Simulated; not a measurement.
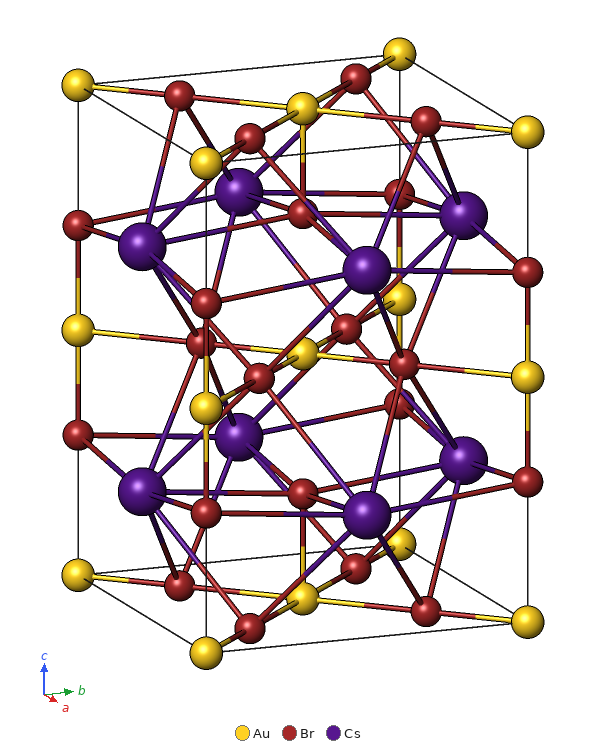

Structure drawing (ball-and-stick), viewed slightly off an axis. One conventional unit cell is framed, with atoms on its boundary repeated. Cell: a = 7.79 Å, b = 7.79 Å, c = 11.37 Å, α = 90.00°, β = 90.00°, γ = 90.00°.

Provenance: a generated cell, made by putting these elements into a known structure type (the compound may or may not exist in this form); not relaxed. It was the input of a calculation with the program.

Q: What structure is drawn here?

A: It has the composition CsAuBr₃. Space group: I4/mmm (No. 139). Lattice: body-centred tetragonal. Atoms per cell: 20 (4 Cs, 4 Au, 12 Br). Cs is linked to twelve Br at about 3.9 to 4.0 Å. Au takes two kinds of site: 2a with four Br in a square planar arrangement at about 2.5 Å; 2b with six Br in a distorted octahedral arrangement at about 2.4 to 3.0 Å. Br takes two kinds of site: 8h with four Cs and two Au in a distorted octahedral arrangement (about 4.0 Å to Cs, 2.5 to 3.0 Å to Au); 4e with four Cs and one Au in a distorted square pyramidal arrangement (about 3.9 Å to Cs, 2.4 Å to Au). With all bonds counted the structure is a three-dimensional framework. Leaving out the bonds to Cs, what remains is AuBr3 layers parallel to (001).

Computational set-up: DFT, PAW plane waves, LDA, spin-orbit, E_cut = 420 eV, k-points about 0.24 Å⁻¹ apart, cold smearing of 0.082 eV, no moments seeded, so the run stays non-magnetic, spinor wavefunctions.

Q: Is it conducting or gapped at this level?

A: A semiconductor at this level, with a gap of 0.62 eV on the k-mesh.

Q: How charged are the atoms, by the Bader scheme?

A: Cs +0.85 e; Au +0.18 to +0.33 e; Br -0.41 to -0.35 e.

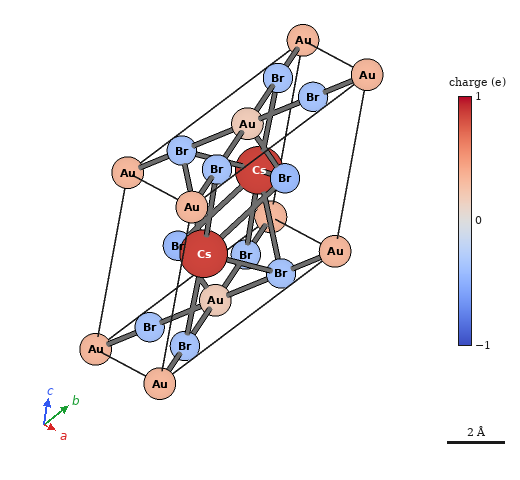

The atoms coloured by those charges. The run's cell of 10 atoms is drawn, so axes and origin can differ from the first picture.

Q: Do the forces and the stress vanish for this geometry?

A: No. The largest force is 0.25 eV/Å, on Br. The pressure is -2.3 GPa, so the cell would contract.

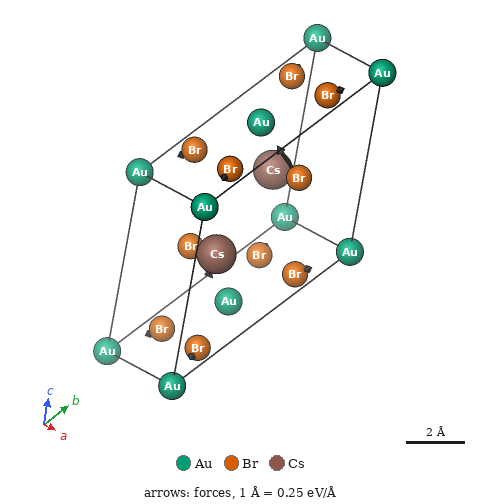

The forces as arrows. The run's cell of 10 atoms is drawn, so axes and origin can differ from the first picture.
